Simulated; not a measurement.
**Run report: WO, single-point calculation**

- system: WO (Pm-3m, 2 atoms in the cell)
- method: DFT r2SCAN, scalar-relativistic, plane waves, PAW, no spin polarisation

The structure was built on a prototype by a generator; it need not be a known phase. It belongs to a series of runs on one base structure; here: no spin polarisation.

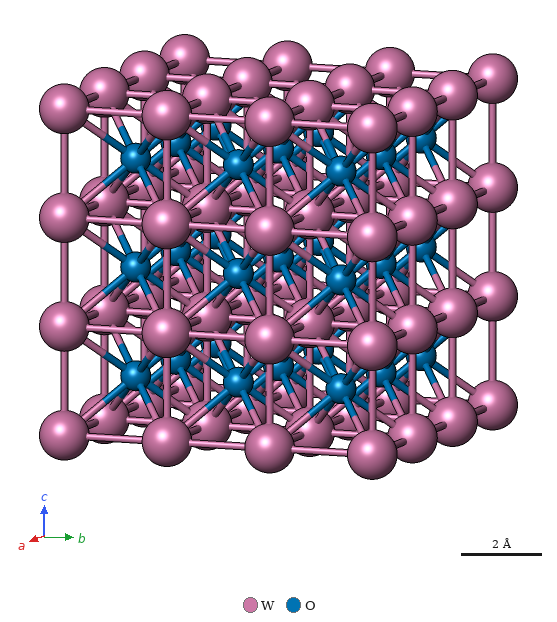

*The structure (ball-and-stick view of the cell of the calculation, repeated 3 × 3 × 3, seen slightly off an axis). An atom can appear more than once, as a periodic image.*

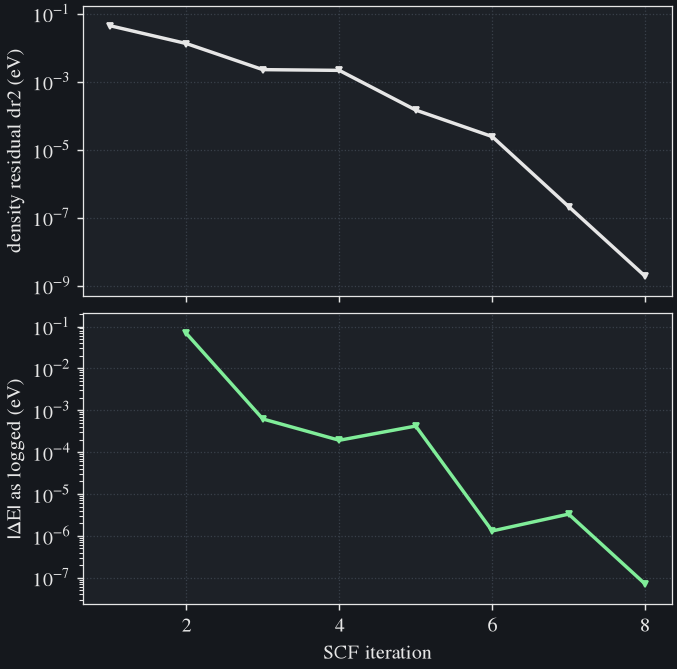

*Convergence of the self-consistent field: density residual dr2 and size of the energy change against the SCF iteration.*

The residual falls at every step.

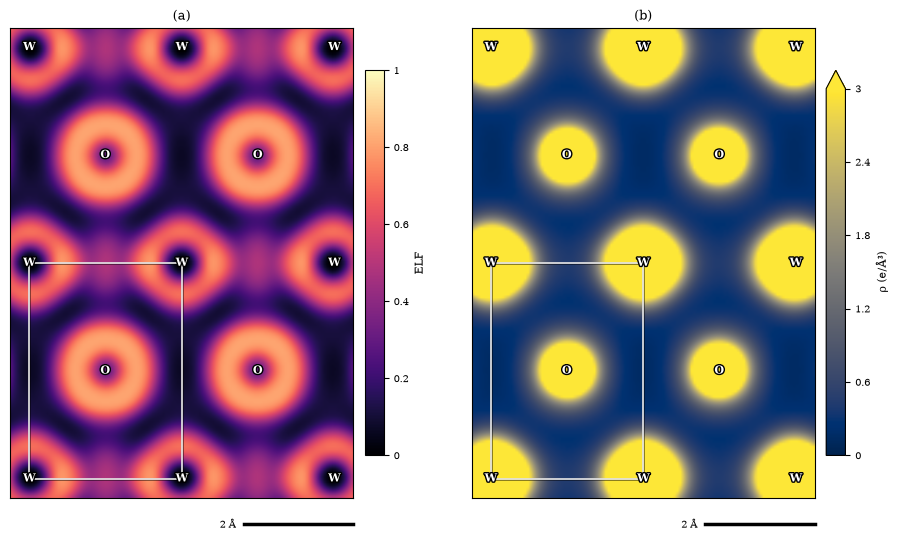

*(a) electron localisation function; (b) valence charge density (pseudo) on the (101̄) plane of the conventional cell.*

W–O (2.41 Å): the density is about 0.34 e/Å³ at the midpoint; the ELF is about 0.10 at the midpoint; no shared pair; the contact is polar. W–W (2.79 Å): ρ at the midpoint is about 0.43 e/Å³; the ELF is about 0.50 at the midpoint (no localised pair between them). Away from the nuclei the density in this plane falls to 0.16 e/Å³ at its lowest. The strong features right at W lie inside the PAW spheres (semicore, d or f shells) and say nothing about bonding. Core electrons are frozen (PAW), so the fields are smoothed inside the atomic spheres.

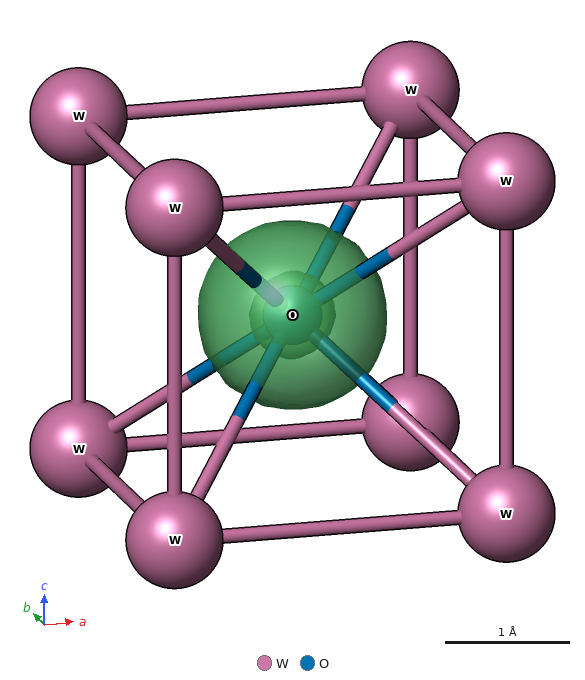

*Isosurface of the electron localisation function at 0.7 (green), seen slightly off an axis. Core shells and regions of very low density are left out. Sticks mark near contacts. The outline is the cell set on symmetry axes.*

Values along the shortest contacts: W–O (2.41 Å): the ELF is about 0.10 at the midpoint; a polar contact without a shared pair, in a metal. W–W (2.79 Å): the ELF is about 0.50 at the midpoint (no shared electron pair).

The input and output of the run follow.

Input:
```yaml
crystal:
  lattice:
    - [2.7878950436, 0.0, 0.0]
    - [0.0, 2.7878950436, 0.0]
    - [0.0, 0.0, 2.7878950436]
  atoms:
    - { symbol: W, position: [0.0, 0.0, 0.0] }
    - { symbol: O, position: [0.5, 0.5, 0.5] }
basis:
  ecutwfc: 500
kpoints:
  mp_grid: { grid: [16, 16, 16] }
hamiltonian:
  xc: r2scan
scf:
  occupations: { method: gaussian, width: 0.1 }
  lower_state_search: "off"
output:
  forces: true
  stress: true
  eigenvalues: true
  write_density: true
  write_potential: true
  elf: true
  volumetric_format: npy
```

Launch command:
```bash
dft run input.yaml --threads 1 --pin off --max-ram 2560MiB --backend cpu --events-out ev --progress --plain --runs-dir out
```

The program's output:
```
Engine: dft, x86_64-unknown-linux-gnu
Pseudopotentials: kind: paw
Pseudopotential: W, paw, valence charge 14, recommended cutoff 500 eV (meta_gga), W.paw
Pseudopotential: O, paw, valence charge 6, recommended cutoff 500 eV (meta_gga), O.paw
Functional definition: r2SCAN
  parameter k0 = 0.174
  parameter k1 = 0.065
  parameter a1 = 4.9479
  exchange = r2scan_x(k0 = k0, k1 = k1, a1 = a1)
  correlation = r2scan_c
Crystal: 2 atoms, lattice volume = 21.669 Å³
Basis set: ecut = 500 eV, 515 PW (Γ), exchange–correlation on 96×96×96 points (64 copies of the dense FFT grid, shifted against one another)
Bands: 14, of which v1, the nominal top of the filled ones, is band 10 counted from 1 (9 counted from 0)
Symmetry: 48 space group operations
Space group: Pm-3m (ITA 221), of the structure as read, at distance tolerance 2.8e-5 Å
k-points: 165 of 4096
Non-local potential: W, projectors of the file, l = 0: 3, l = 1: 2, l = 2: 2, l = 3: 1
Non-local potential: O, projectors of the file, l = 0: 2, l = 1: 2, l = 2: 1
PAW form: soft (Blöchl's): semilocal exchange-correlation on the pseudo side does not see the compensation charge
PAW frozen core: W, regenerated for the run's functional (the file was generated under x = pbe(κ = 0.804, μ = 0.2195149727645171), c = pbe(β = 0.06672455060314922))
PAW frozen core: O, regenerated for the run's functional (the file was generated under x = pbe(κ = 0.804, μ = 0.2195149727645171), c = pbe(β = 0.06672455060314922))
PAW one-centre angular grid: W, 590 points (default); XC on 160 Gauss nodes
PAW one-centre angular grid: O, 302 points (default); XC on 160 Gauss nodes
Initial density: superposition of atomic densities (neutral atoms: chi_scale 0, normalization atom), corrected by the library's trained network
Initial wavefunctions: pseudopotential atomic-orbital guess
Functional: x = r2scan, c = r2scan; τ floored in thin density (d = 2e-4 eV/Å³)
SCF iter   1: F=-10962.367324 eV  HF=-10962.317202 eV  |F-HF|=5.01e-2  |Δ(HF+E_count)|=         —  Δρ=1.83e-2  dr2=4.39e-2  dr2_τ=7.67e-2  ethr=1.77e-3  ⟨swp⟩=5.1  Hψ=12241  notcnv=0
preconditioner: auto → none  [metal: Δε(μ)=0.002 eV  Ē_g=11.009 eV  σ=0.100 eV  W_gap=0.01  n_scr=6 (ndim 8)  ℏωp=27.6 eV  f_vac=0.000  D(μ)=2.19/eV (n_scr^D=26)  sad-step TF]
SCF iter   2: F=-10962.380596 eV  HF=-10962.385550 eV  |F-HF|=4.95e-3  |Δ(HF+E_count)|=   6.83e-2  Δρ=9.83e-3  dr2=1.31e-2  dr2_τ=7.41e-4  ethr=2.20e-4  ⟨swp⟩=2.8  Hψ=5764  notcnv=0  defer=25
SCF iter   3: F=-10962.383631 eV  HF=-10962.384930 eV  |F-HF|=1.30e-3  |Δ(HF+E_count)|=   6.20e-4  Δρ=3.95e-3  dr2=2.24e-3  dr2_τ=2.56e-4  ethr=6.55e-5  ⟨swp⟩=2.5  Hψ=3910  notcnv=0  defer=25
SCF iter   4: F=-10962.383226 eV  HF=-10962.385122 eV  |F-HF|=1.90e-3  |Δ(HF+E_count)|=   1.92e-4  Δρ=3.26e-3  dr2=2.13e-3  dr2_τ=2.46e-4  ethr=1.12e-5  ⟨swp⟩=2.0  Hψ=3883  notcnv=0  defer=25
SCF iter   5: F=-10962.384630 eV  HF=-10962.384702 eV  |F-HF|=7.19e-5  |Δ(HF+E_count)|=   4.20e-4  Δρ=9.19e-4  dr2=1.45e-4  dr2_τ=1.80e-5  ethr=1.07e-5  ⟨swp⟩=2.0  Hψ=3599  notcnv=0  defer=25
SCF iter   6: F=-10962.384692 eV  HF=-10962.384703 eV  |F-HF|=1.07e-5  |Δ(HF+E_count)|=   1.31e-6  Δρ=3.81e-4  dr2=2.41e-5  dr2_τ=9.14e-7  ethr=7.27e-7  ⟨swp⟩=1.2  Hψ=3413  notcnv=0  defer=25
SCF iter   7: F=-10962.384706 eV  HF=-10962.384706 eV  |F-HF|=3.87e-8  |Δ(HF+E_count)|=   3.31e-6  Δρ=3.60e-5  dr2=2.11e-7  dr2_τ=1.31e-8  ethr=1.21e-7  ⟨swp⟩=2.1  Hψ=3076  notcnv=0  defer=25
SCF iter   8: F=-10962.384707 eV  HF=-10962.384707 eV  |F-HF|=4.47e-10  |Δ(HF+E_count)|=   7.11e-8  Δρ=3.37e-6  dr2=1.89e-9  dr2_τ=9.73e-11  ethr=5.00e-10  ⟨swp⟩=9.9  Hψ=15684  notcnv=0
SCF 1 converged in 8 iterations: F = -10962.384707 eV  dr2 = 1.89e-9
  greatest PAW one-centre occupation: 0.999 electrons in one spin orbital (limit 2), on the W atom at site 0 (counted from 0), in its partial waves of l = 0
SCF converged after 8 iterations
Free energy (F): -10962.384707 eV
Harris-Foulkes:  -10962.384707 eV  (|F-HF|=4.47e-10)
Internal energy: -10962.373207 eV  (E = F + TS)
E sigma→0 (E₀):  -10962.378957 eV
Entropy (-TS):   -0.011500 eV (-5.750 meV/atom)
Fermi energy:    21.028241 eV
--- Per-component energies (eV) ---
  E_band       = -78.356137
  E_kinetic    = 629.004125
  E_local      = -794.796002  (includes V_loc(G=0)·N_el)
  E_nonlocal   = 51.543946
  E_hartree    = 275.192348
  E_xc         = -321.761536
  E_vxc        = -364.449393  (∫ρ·V_xc dr)
  E_paw        = -8753.046907  (= ΣΔE_a)
  E_vpaw       = -170.035525  (= ΣTr[D̂ρ^β])
  E_aug_tail   = 0.000894  (compensation charges beyond the density's cutoff)
  E_vtau       = 19.990667  (kinetic-family band-sum trace: ∫τ·v_τ [+ j·A + Jᵃ·Aᵃ] dr)
  E_ewald      = -2047.890184
  E_core_change = -0.619890  (= ΣΔE_core)
  E_smearing   = -0.011500  (= −TS)
  E_closure    = 0.000000  (closes the sum)
  Σ components = -10962.384707   (vs F -10962.384707, Δ=0.00e0)
--- Forces (eV/Å), atoms counted from 1 ---
  atom   1  W     -0.00000000    -0.00000000    -0.00000000
  atom   2  O      0.00000000    -0.00000000    -0.00000000
  max |Σ_I F_I| component: 9.14e-30 eV/Å
--- Stress (GPa, compression-positive) ---
        2.770629      -0.000000       0.000000
        0.000000       2.770629      -0.000000
        0.000000       0.000000       2.770629
  P = ⅓ Tr σ = 2.7706 GPa (27.706 kbar)
--- Band table (eV; the first three rows and the last of 165) ---
  k-point 0: bands = ["-56.0705", "-19.3517", "-19.3517", "-19.3517", "-2.5163", "15.2943", "15.2943", "15.2943", "15.5099", "15.5099", "18.7623", "23.3982", "23.3982", "23.3982"]
  k-point 1: bands = ["-56.0685", "-19.3871", "-19.3488", "-19.3488", "-2.4728", "14.6475", "15.2556", "15.2556", "15.5409", "16.0138", "19.0893", "23.3908", "23.3908", "23.4136"]
  k-point 2: bands = ["-56.0627", "-19.4866", "-19.3406", "-19.3406", "-2.3479", "13.7408", "15.1455", "15.1455", "15.6305", "16.6976", "19.8594", "23.3747", "23.3747", "23.4576"]
  k-point 164: bands = ["-55.9119", "-19.9759", "-19.9759", "-19.9759", "-0.5621", "10.9617", "10.9617", "10.9617", "23.6396", "23.6396", "23.6396", "25.7629", "25.7629", "28.2331"]
```

Results in brief:

| quantity | value |
| --- | --- |
| outcome | converged |
| space group (tolerance 0.01 Å) | Pm-3m (221) |
| electrons treated | 20 |
| free energy | −10962.3847 eV |
| Fermi energy | 21.028 eV |
| gap on the k-point mesh | none (metallic) |
| pressure | 2.77 GPa |
| largest force (length of the vector) | under 0.001 eV/Å |
| hardware | 1 thread of Intel Xeon @ 2.50GHz (Skylake/Cascade Lake), 189 GiB of memory available, shared host |
| wall time | 20 s |
| peak memory | 0.43 GiB |

Notes:

Spin–orbit coupling is left out, which matters for W.
